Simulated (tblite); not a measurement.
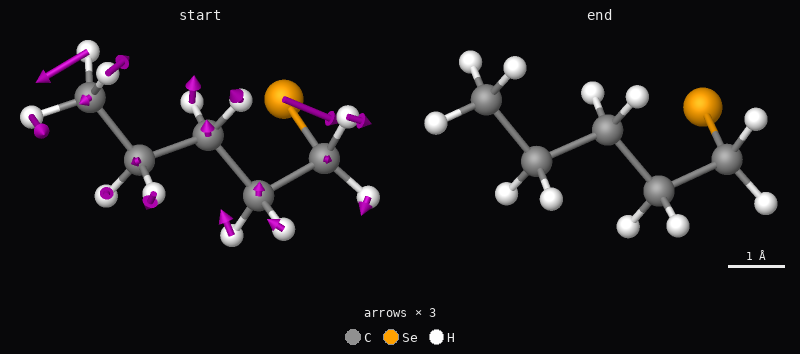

The structure of C5H11Se (multiplicity 2) before (left) and after (right) a relaxation, at one scale. The purple arrows give the displacements, 3 times their true length.

A ball-and-stick model, seen at a tilt.

Theory: GFN2-xTB geometry optimisation, gas phase in tblite 0.8.0. 

Q: Describe what moved and what it gained.

A: The Se atom moves most after the best rigid fit: 0.42 Å. By element the largest moves are Se 0.42 Å, H 0.37 Å, C 0.11 Å. Some distances before and after: C–Se 3.032 → 3.393 Å, C–H 1.120 → 1.088 Å, C–C 1.494 → 1.525 Å, C–Se 1.955 → 1.968 Å. Bond angles that change, for instance: Se–C–H 113.2° → 105.8°, C–C–Se 106.6° → 113.1°, C–C–C 107.3° → 112.2°. Among other motions, groups turn about C–C by about 20°. The energy falls by 37.5 kJ/mol in 61 geometry steps. The run took 0.36 s on 1 thread of Arm Neoverse V1 (shared host).
